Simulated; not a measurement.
**CH4BClO: rigid torsion scan**

Wanted for CH4BClO: a rigid torsion scan. SMILES: OCBCl.

Computed with the Python package of the program. Level of theory: CAM-B3LYP/def2-SVP.

## (1) The structure

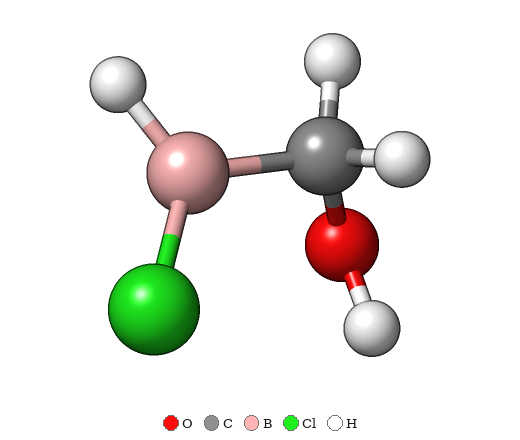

The structure that the script starts from, seen from a chosen angle (oxygen red, carbon grey, boron pink, chlorine green, hydrogen white).

No structure file is read: the coordinates are typed or built in the script.

## (2) The script

Contents of torsion_ch4bclo.py:

```python
'''Energy of CH4BClO as one group turns about a bond.'''

import warnings

import dft as az
from ase import Atoms

warnings.simplefilter('ignore', az.DeckWarning)

atoms = Atoms(['O', 'C', 'B', 'Cl', 'H', 'H', 'H', 'H'], positions=[
    [-0.447, 1.3727, 0.0138],
    [0.4645, 0.4105, 0.1631],
    [-0.2669, -1.0093, 0.252],
    [-1.1219, -1.6671, -1.163],
    [-0.713, 1.4458, -0.9837],
    [1.0276, 0.618, 1.102],
    [1.2203, 0.418, -0.6766],
    [-0.0715, -1.6457, 1.2366],
])

# relax first, so that the scan starts from a minimum
first = (
    az.Crystal.molecule_from_ase(atoms).calculation()
    .basis(gaussian='def2-SVP')
    .functional('cam_b3lyp')
    .relax(force_tolerance=0.02, max_steps=80)
)
atoms.positions = first.run().report['positions_ang']

start = atoms.get_dihedral(0, 1, 2, 3)
energies = {}
for turn in range(0, 360, 40):
    turned = atoms.copy()
    turned.set_dihedral(0, 1, 2, 3, start + turn, indices=[2, 3, 7])
    model = (
        az.Crystal.molecule_from_ase(turned).calculation()
        .basis(gaussian='def2-SVP')
        .functional('cam_b3lyp')
    )
    energies[round((start + turn) % 360)] = model.run().report['free_energy_ev']
floor = min(energies.values())
print('dihedral O0-C1-B2-Cl3 (deg)   E - E(min) (eV)')
for angle, e in sorted(energies.items()):
    print(f'{angle:8d} {(e - floor):14.3f}  ' + '#' * int(30 * (e - floor) / max(max(energies.values()) - floor, 1e-9)))
```

## (3) The calls as engine input

The package turns the script's settings into the engine's input (first run):

```yaml
crystal:
  periodic: [false, false, false]
  atoms:
    - { symbol: O, position_ang: [-0.447, 1.3727, 0.0138] }
    - { symbol: C, position_ang: [0.4645, 0.4105, 0.1631] }
    - { symbol: B, position_ang: [-0.2669, -1.0093, 0.252] }
    - { symbol: Cl, position_ang: [-1.1219, -1.6671, -1.163] }
    - { symbol: H, position_ang: [-0.713, 1.4458, -0.9837] }
    - { symbol: H, position_ang: [1.0276, 0.618, 1.102] }
    - { symbol: H, position_ang: [1.2203, 0.418, -0.6766] }
    - { symbol: H, position_ang: [-0.0715, -1.6457, 1.2366] }
basis:
  gaussian:
    orbitals: def2-SVP
hamiltonian:
  xc: cam_b3lyp
relax:
  f_tol: 0.02
  max_steps: 80
```

## (4) Running it

Started as:

```console
python torsion_ch4bclo.py
```

Output:

```text
dihedral O0-C1-B2-Cl3 (deg)   E - E(min) (eV)
       5          0.000
      45          0.190  #############
      85          0.429  ##############################
     125          0.335  #######################
     165          0.142  #########
     205          0.148  ##########
     245          0.347  ########################
     285          0.428  #############################
     325          0.184  ############
```

Run time: 58 s. Hardware: 1 thread of Arm Neoverse V2, shared host; peak memory 0.24 GiB.

## (5) The relaxation of run 0, step by step

Step by step:

```csv
step,E - E(step 1) (eV),largest force component (eV/Å)
1,0.0000,3.3405
2,-0.2221,1.6885
3,-0.3560,0.9525
4,-0.4118,0.3736
5,-0.4363,0.3940
6,-0.4562,0.4998
7,-0.5102,0.3828
8,-0.5385,0.6709
9,-0.5386,0.7493
10,-0.5576,0.5619
11,-0.5852,0.2912
12,-0.5831,0.4066
13,-0.5872,0.0577
14,-0.5873,0.0034
```

Step 1 is the start. Step 12 was tried and not accepted.

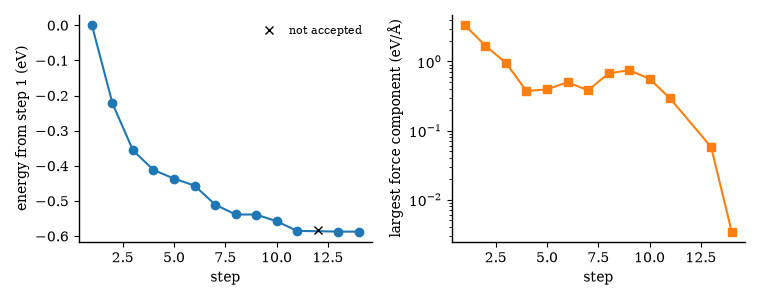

Energy and largest force along the relaxation.

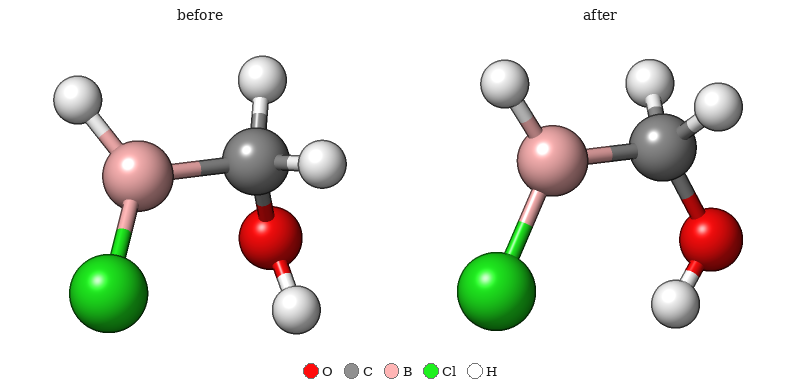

The structure before (left) and after (right) the relaxation, drawn at the same scale.

Before: Bond lengths: O1–C2 1.334 Å, C2–B3 1.600 Å, B3–Cl4 1.779 Å, O1–H5 1.035 Å, C2–H6 1.114 Å, C2–H7 1.130 Å, B3–H8 1.189 Å. Angles: O1–C2–B3 109.5°, O1–C2–H6 107.8°, O1–C2–H7 111.7°, B3–C2–H6 110.5°, B3–C2–H7 110.7°, H6–C2–H7 106.7°, C2–O1–H5 109.5°, C2–B3–Cl4 120.2°, C2–B3–H8 116.5°, Cl4–B3–H8 122.7°.

After: Bond lengths: O1–C2 1.399 Å, C2–B3 1.555 Å, B3–Cl4 1.754 Å, O1–H5 0.965 Å, C2–H6 1.109 Å, C2–H7 1.116 Å, B3–H8 1.201 Å. Angles: O1–C2–B3 119.0°, O1–C2–H6 109.9°, O1–C2–H7 111.8°, B3–C2–H6 106.9°, B3–C2–H7 104.7°, H6–C2–H7 103.1°, C2–O1–H5 108.4°, C2–B3–Cl4 120.1°, C2–B3–H8 122.0°, Cl4–B3–H8 117.9°.

Run 0 is this relaxation; the runs after it count from 1.

## (6) What each run gave

One row for each of the 9 runs:

```csv
run,turn (°),energy from run 1 (eV),SCF cycles,CPU time (s)
1,0,0.0000,16,1.6
2,40,0.1896,17,1.7
3,80,0.4293,17,1.7
4,120,0.3355,17,1.7
5,160,0.1417,16,1.7
6,200,0.1480,16,1.6
7,240,0.3471,17,1.7
8,280,0.4280,17,1.7
9,320,0.1844,17,1.7
```

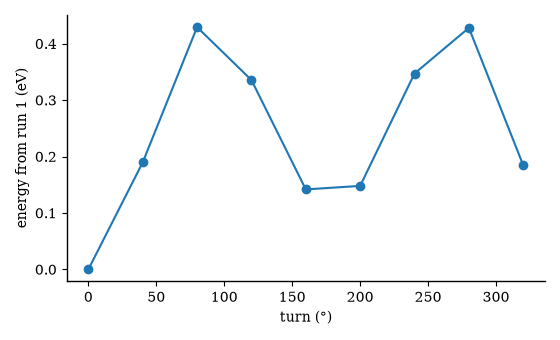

Energy against turn; lines join the points.

## (7) Results

```
              quantity     value
         runs compared         9
       range of energy  0.429 eV
lowest point, turn (°)         0
```

In words: The lowest point is at 5° and the highest at 85°, 0.429 eV (41.4 kJ/mol) above it, with the rest of the molecule held. Run 0: The relaxation took 12 moves; the largest shift is 0.740 Å, of atom 4 (Cl). The scan is rigid and the energies are electronic, in a modest basis. With rigid groups the curve can differ much from the relaxed path, the start wasn't checked as a minimum of this torsion, and equivalent turns needn't return to the same energy.
